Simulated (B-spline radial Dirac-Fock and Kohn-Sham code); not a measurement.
Neutral Th, O5 (5d5/2) edge at 85.4 eV. Level of theory: the first Born approximation on oscillator strengths in a Dirac–Hartree–Slater potential with a Latter tail, continuum alone (no white lines or fine structure); calculated with a radial B-spline solver.

What should this plot look like? Energy-differential cross section of an inner-shell edge in electron energy loss, for the beam voltage and collection angle in the key.

The spectrum shows a delayed maximum about 10 eV above the edge: 880 b/eV just above threshold, 1700 b/eV at most and 5.0 b/eV 300 eV higher, for 60 kV, 5 mrad. Integrated over the first 100 eV that is 53100 b. For 120 kV, 5 mrad the peak is 1400 b/eV. For 200 kV, 5 mrad the peak is 1200 b/eV.

The result:

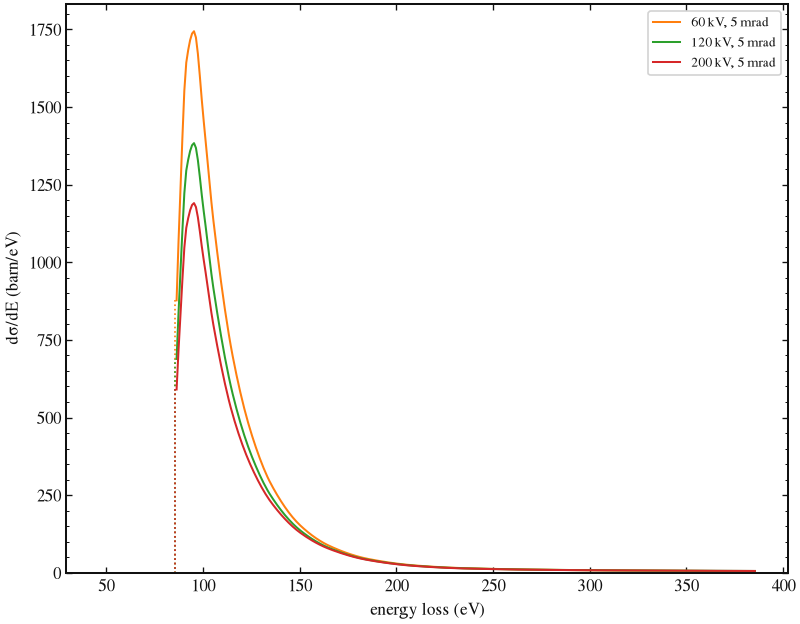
